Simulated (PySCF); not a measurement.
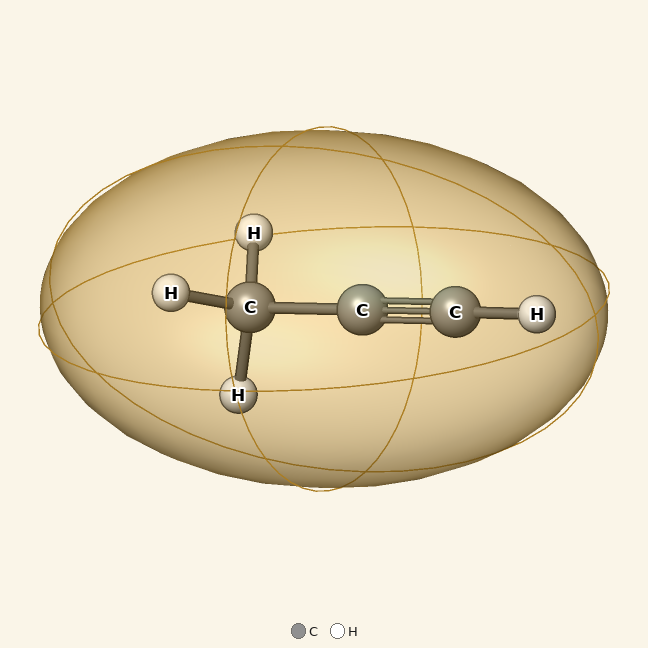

The ellipsoid shows the static dipole polarisability: its half-axes are proportional to the principal values. Computed geometry: GFN2-xTB optimisation. No frequency run is at hand to confirm it as a minimum. Method: CAM-B3LYP/def2-SVPD (PySCF 2.14.0).

Question: How large and how anisotropic is the polarisability?

Answer: Principal values 27.8, 27.8, 49.0 bohr³; mean 34.9 bohr³ (5.17 Å³); anisotropy 21.3 bohr³, so the longest axis is 1.77 times the shortest.

Cost: the TDDFT CAM-B3LYP/def2-SVPD run behind this (7 atoms in its input) took 4.2 s on one thread (processor not recorded).
